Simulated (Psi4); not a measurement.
**BSiH₅: energy and gradient calculation**

- system: BSiH₅ (BH2(SiH3)), SMILES [H]B([H])[SiH3]
- method: HF/3-21G, RHF (Psi4 1.11)

The geometry comes from this level: GFN2-xTB.

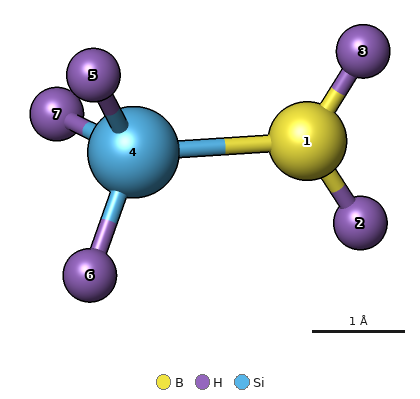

Figure 1. The structure (ball-and-stick view, seen at a tilt; atoms are numbered from 1 in the order of the input). Bond lengths as drawn: B–H 1.17 Å, B–Si 1.96 Å and H–Si 1.47 Å.

Input file (run_ase.py):
```python
import numpy as np
from ase.calculators.psi4 import Psi4
from ase.io import read

atoms = read('bh5si.xyz')
calc = Psi4(atoms=atoms, method='hf', basis='3-21G', memory='1600MB', num_threads=1, charge=0, multiplicity=1, label='bh5si')
calc.psi4.set_options({'puream': True, 'e_convergence': 1e-09, 'd_convergence': 1e-08, 'scf_type': 'pk'})
atoms.calc = calc

forces = atoms.get_forces()
print(f'energy: {atoms.get_potential_energy():.6f} eV')
print('forces / eV A^-1')
print(np.round(forces, 5))
```

File bh5si.xyz:
```
7
BH5Si
B      0.595540     1.038560     0.005960
H      1.765140     1.076930     0.027400
H      0.039220     2.066980    -0.048000
Si    -0.377680    -0.657970     0.018400
H     -1.713750    -0.605710     0.632990
H      0.300530    -1.764180     0.713070
H     -0.608990    -1.154610    -1.349820
```

Command:
```bash
python run_ase.py
```

Output:
```
gradient() will perform analytic gradient computation.

   => Loading Basis Set <=

    Name: 3-21G
    Role: ORBITAL
    Keyword: BASIS

         ---------------------------------------------------------
                                   SCF
                              RHF Reference
                        1 Threads,   1525 MiB Core
         ---------------------------------------------------------

  ==> Geometry <==

    Molecular point group: c1
    Full point group: C1

    Geometry (in Angstrom), charge = 0, multiplicity = 1:

       Center              X                  Y                   Z               Mass
    ------------   -----------------  -----------------  -----------------  -----------------
         B            0.691607331775     1.205684648121    -0.006665457863    11.009305360000
         H            1.861207331775     1.244054648121     0.014774542137     1.007825032230
         H            0.135287331775     2.234104648121    -0.060625457863     1.007825032230
         SI          -0.281612668225    -0.490845351879     0.005774542137    27.976926534650
         H           -1.617682668225    -0.438585351879     0.620364542137     1.007825032230
         H            0.396597331775    -1.597055351879     0.700444542137     1.007825032230
         H           -0.512922668225    -0.987485351879    -1.362445457863     1.007825032230

  Running in c1 symmetry.

  Rotational constants: A =      2.25532  B =      0.37317  C =      0.35759 [cm^-1]
  Rotational constants: A =  67612.79531  B =  11187.48692  C =  10720.17755 [MHz]
  Nuclear repulsion =   48.520134215931222

  Charge       = 0
  Multiplicity = 1
  Electrons    = 24
  Nalpha       = 12
  Nbeta        = 12

  ==> Algorithm <==

  SCF Algorithm Type is PK.
  DIIS enabled.
  MOM disabled.
  Fractional occupation disabled.
  Guess Type is SAD.
  Energy threshold   = 1.00e-09
  Density threshold  = 1.00e-08
  Integral threshold = 1.00e-12

  ==> Primary Basis <==

  Basis Set: 3-21G
    Blend: 3-21G
    Number of shells: 22
    Number of basis functions: 32
    Number of Cartesian functions: 32
    Spherical Harmonics?: true
    Max angular momentum: 1

  ==> Integral Setup <==

  Using in-core PK algorithm.
   Calculation information:
      Number of atoms:                   7
      Number of AO shells:              22
      Number of primitives:             39
      Number of atomic orbitals:        32
      Number of basis functions:        32

      Integral cutoff                 1.00e-12
      Number of threads:                 1

  Performing in-core PK
  Using 279312 doubles for integral storage.
  We computed 31279 shell quartets total.
  Whereas there are 32131 unique shell quartets.

  ==> DiskJK: Disk-Based J/K Matrices <==

    J tasked:                  Yes
    K tasked:                  Yes
    wK tasked:                  No
    Memory [MiB]:             1144
    Schwarz Cutoff:          1E-12

  Minimum eigenvalue in the overlap matrix is 1.4445414985E-02.
  Reciprocal condition number of the overlap matrix is 3.7622635822E-03.
    Using symmetric orthogonalization.

  ==> Pre-Iterations <==

  SCF Guess: Superposition of Atomic Densities via on-the-fly atomic UHF (no occupation information).

   -------------------------
    Irrep   Nso     Nmo
   -------------------------
     A         32      32
   -------------------------
    Total      32      32
   -------------------------

  ==> Iterations <==

                        Total Energy        Delta E     RMS |[F,P]|

   @RHF iter SAD:  -313.97241776184148   -3.13972e+02   0.00000e+00
   @RHF iter   1:  -314.76026278179285   -7.87845e-01   3.53942e-03 ADIIS/DIIS
   @RHF iter   2:  -314.77790161535444   -1.76388e-02   9.63674e-04 ADIIS/DIIS
   @RHF iter   3:  -314.77957933105239   -1.67772e-03   2.92662e-04 ADIIS/DIIS
   @RHF iter   4:  -314.77978637731223   -2.07046e-04   5.46038e-05 DIIS
   @RHF iter   5:  -314.77979292583075   -6.54852e-06   9.18641e-06 DIIS
   @RHF iter   6:  -314.77979307948385   -1.53653e-07   1.64510e-06 DIIS
   @RHF iter   7:  -314.77979308399688   -4.51303e-09   2.57430e-07 DIIS
   @RHF iter   8:  -314.77979308410971   -1.12834e-10   7.34283e-08 DIIS
   @RHF iter   9:  -314.77979308412637   -1.66551e-11   2.97928e-08 DIIS
   @RHF iter  10:  -314.77979308413023   -3.86535e-12   6.18053e-09 DIIS
  Energy and wave function converged.

  ==> Post-Iterations <==

    Orbital Energies [Eh]
    ---------------------

    Doubly Occupied:

       1A    -68.264579     2A     -7.577571     3A     -6.083975
       4A     -4.179476     5A     -4.179291     6A     -4.179128
       7A     -0.768029     8A     -0.667676     9A     -0.524464
      10A     -0.476240    11A     -0.457830    12A     -0.433868

    Virtual:

      13A      0.045961    14A      0.192968    15A      0.198578
      16A      0.237517    17A      0.337931    18A      0.348225
      19A      0.371268    20A      0.465826    21A      0.490919
      22A      0.511090    23A      0.530731    24A      0.622833
      25A      0.643770    26A      0.699276    27A      1.107901
      28A      1.350258    29A      1.372315    30A      1.372878
      31A      1.420668    32A      1.452270

    Final Occupation by Irrep:
              A
    DOCC [    12 ]
    NA   [    12 ]
    NB   [    12 ]

  @RHF Final Energy:  -314.77979308413023

   => Energetics <=

    Nuclear Repulsion Energy =             48.5201342159312219
    One-Electron Energy =                -531.0156033743053285
    Two-Electron Energy =                 167.7156760742438735
    Total Energy =                       -314.7797930841302332

Computation Completed

Properties will be evaluated at   0.000000,   0.000000,   0.000000 [a0]

Properties computed using the SCF density matrix

 Multipole Moments:

 ------------------------------------------------------------------------------------
     Multipole            Electronic (a.u.)      Nuclear  (a.u.)        Total (a.u.)
 ------------------------------------------------------------------------------------

 L = 1.  Multiply by 2.5417464519 to convert [e a0] to [Debye]
 Dipole X            :          0.5695848           -0.4196213            0.1499635
 Dipole Y            :          0.9934818           -0.7339289            0.2595529
 Dipole Z            :          0.0637918           -0.0755342           -0.0117424
 Magnitude           :                                                    0.2999911

 ------------------------------------------------------------------------------------

	total time  =          0 seconds =       0.00 minutes

         ------------------------------------------------------------
                                   SCF GRAD
         ------------------------------------------------------------

  ==> Geometry <==

    Molecular point group: c1
    Full point group: C1

    Geometry (in Angstrom), charge = 0, multiplicity = 1:

       Center              X                  Y                   Z               Mass
    ------------   -----------------  -----------------  -----------------  -----------------
         B            0.691607331775     1.205684648121    -0.006665457863    11.009305360000
         H            1.861207331775     1.244054648121     0.014774542137     1.007825032230
         H            0.135287331775     2.234104648121    -0.060625457863     1.007825032230
         SI          -0.281612668225    -0.490845351879     0.005774542137    27.976926534650
         H           -1.617682668225    -0.438585351879     0.620364542137     1.007825032230
         H            0.396597331775    -1.597055351879     0.700444542137     1.007825032230
         H           -0.512922668225    -0.987485351879    -1.362445457863     1.007825032230

  Nuclear repulsion =   48.520134215931222

  ==> Basis Set <==

  Basis Set: 3-21G
    Blend: 3-21G
    Number of shells: 22
    Number of basis functions: 32
    Number of Cartesian functions: 32
    Spherical Harmonics?: true
    Max angular momentum: 1

  ==> DirectJKGrad: Integral-Direct SCF Gradients <==

    Gradient:                    1
    J tasked:                  Yes
    K tasked:                  Yes
    wK tasked:                  No
    Integrals threads:           1
    Schwarz Cutoff:          1E-12

  -Total Gradient:
     Atom            X                  Y                   Z
    ------   -----------------  -----------------  -----------------
       1       -0.007477258145    -0.012889264834     0.000220760531
       2       -0.009760420164     0.000510841780    -0.000099604665
       3        0.005378887890    -0.008086227914     0.000564311267
       4        0.012627871163     0.021803654698    -0.002586576298
       5        0.007650821852    -0.004711578050    -0.003823917283
       6       -0.007677232770     0.003964142310    -0.004385077637
       7       -0.000742669828    -0.000591567994     0.010110104085

	total time  =          0 seconds =       0.00 minutes
```

Standard output:
```
energy: -8565.594462 eV
forces / eV A^-1
[[ 0.3845   0.66279 -0.01135]
 [ 0.5019  -0.02627  0.00512]
 [-0.27659  0.41581 -0.02902]
 [-0.64935 -1.12119  0.13301]
 [-0.39342  0.24228  0.19663]
 [ 0.39478 -0.20384  0.22549]
 [ 0.03819  0.03042 -0.51988]]
```

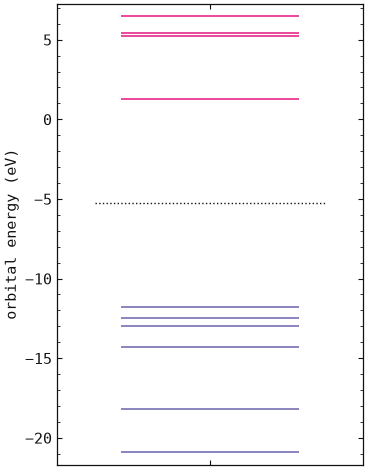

Figure 2. Orbital energies near the frontier; the dotted line parts filled from empty levels, and levels within 0.02 eV of each other stand side by side. Highest filled −11.81 eV, lowest empty 1.25 eV, 13.06 eV apart.

Summary:

| quantity | value |
| --- | --- |
| outcome | converged |
| total energy | −314.779793 hartree |
| basis functions | 32 |
| largest force | 1.302 eV/Å |
| HOMO | −11.81 eV |
| LUMO | 1.25 eV |
| dipole moment | 0.76 D |
| hardware | 1 thread of AMD EPYC (Zen 3), 24 GiB of memory available, shared host |
| wall time | 2.5 s |
| peak memory | 0.19 GiB |
